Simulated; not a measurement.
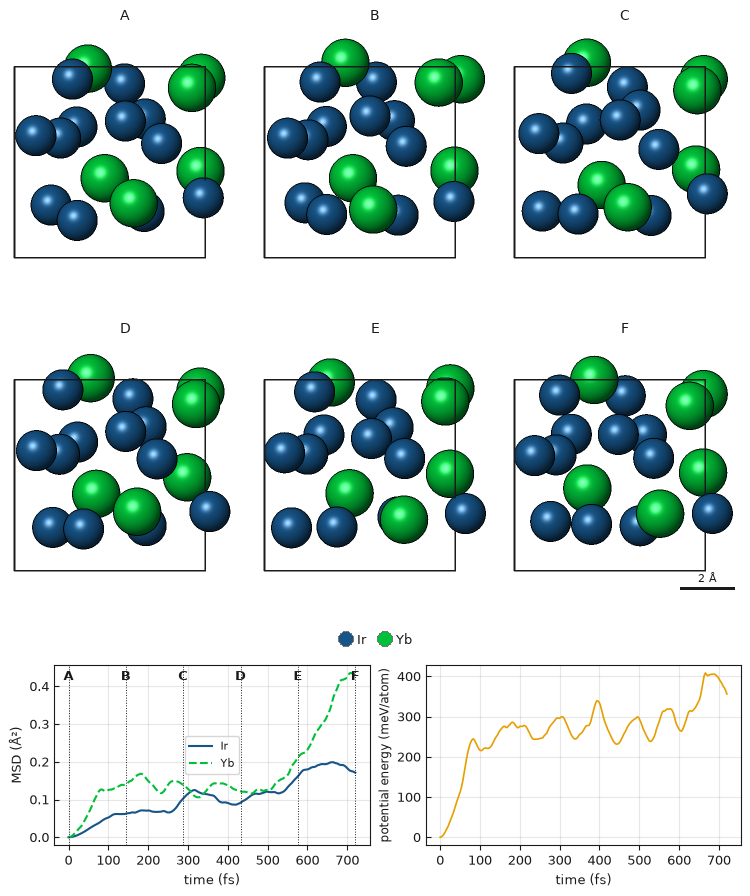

First-principles dynamics of an amorphous cell of composition YbIr2 (18 atoms in the cell), 720 fs long. Frames (A at 0 fs, B at 144 fs, C at 288 fs, D at 432 fs, E at 576 fs, F at 720 fs) and the history of the run. The picture is a spheres-only view of the simulation cell, seen along the a axis.

Theory: DFT PBE, scalar-relativistic, plane waves, PAW. Set-up: plane-wave cutoff 420 eV; k-point mesh 1 × 1 × 1; Gaussian smearing 0.1 eV; Langevin thermostat (NVT); set temperature 2400 K; time step 3 fs; friction 0.04 per fs.

Input file:
```yaml
crystal:
  lattice:
    - [7.1873151227, 0.0, 0.0]
    - [0.0, 7.1873151227, 0.0]
    - [0.0, 0.0, 7.1873151227]
  atoms:
    - { symbol: Ir, position: [0.1428202302, 0.3269308441, 0.6844836933] }
    - { symbol: Ir, position: [0.9467225082, -0.0112526025, 0.3132619012] }
    - { symbol: Ir, position: [1.0034528717, 0.3284453179, 0.194686886] }
    - { symbol: Ir, position: [0.6952658837, 0.5808718456, 0.715491517] }
    - { symbol: Ir, position: [0.0218764584, 0.5764750716, 0.9101923164] }
    - { symbol: Ir, position: [0.5498391169, 0.2414796027, 0.6264687054] }
    - { symbol: Ir, position: [0.0870889879, 0.6787983992, 0.241595223] }
    - { symbol: Ir, position: [0.6646833927, 0.191720688, 0.2753630481] }
    - { symbol: Ir, position: [0.8774166559, 0.1123459854, 0.638660045] }
    - { symbol: Ir, position: [0.3374475668, 0.6850265942, 0.7263428569] }
    - { symbol: Ir, position: [0.7771959215, 0.3034976153, 0.9351862114] }
    - { symbol: Ir, position: [0.9754766391, 0.7705066364, 0.5977340532] }
    - { symbol: Yb, position: [0.6310455187, 0.9297759853, 0.8889219258] }
    - { symbol: Yb, position: [0.1237016862, 0.9781500992, 0.9415087393] }
    - { symbol: Yb, position: [0.3790350017, 0.3841321763, 0.9900400746] }
    - { symbol: Yb, position: [0.717924136, 0.6246415975, 0.2845829027] }
    - { symbol: Yb, position: [0.3482740018, 0.4725247108, 0.41578266] }
    - { symbol: Yb, position: [0.324800285, 0.9742384855, 0.4534753165] }
basis:
  ecutwfc: 420
kpoints:
  mp_grid: { grid: [1, 1, 1] }
hamiltonian:
  xc: pbe
scf:
  occupations: { method: gaussian, width: 0.1 }
  convergence: { dr2_threshold: 1.0e-06 }
output:
  forces: true
  stress: true
  eigenvalues: true
md:
  timestep: 3.0
  n_steps: 240
  ensemble: nvt_langevin
  friction: 0.04
  temperature: 2400
  initial_velocities: maxwell_boltzmann
  seed: 144542
```

Command:
```bash
dft run input.yaml --threads 8 --pin off --max-ram 14336MiB --backend cpu --events-out ev --progress --plain --runs-dir out
```

**What do the frames and curves show?**

Root-mean-square distances from the starting positions over the second half, with the common drift of all atoms taken out: Yb 0.46 Å, Ir 0.38 Å. Against the typical shortest distance between atoms in the first frame, about 2.6 Å these are large excursions, but over 720 fs one can't yet tell strong vibration from the start of diffusion. Over the second half the temperature averages 2544 K (spread ±529 K). The potential energy is still drifting at the end, so the run hasn't reached equilibrium. The potential energy in the second half lies on average 305 meV per atom above the first frame. The mean pressure there is 3.2 GPa.

Limits of the set-up: the k-point mesh is coarse for a cell with partly filled bands; the periodic images lie only 7.2 Å apart, so the values are limited by the cell's size; 4f states are treated without a Hubbard U.

Cost: 8.1 min on 8 threads of Arm Neoverse V2, on a shared host, peak memory 0.76 GiB.
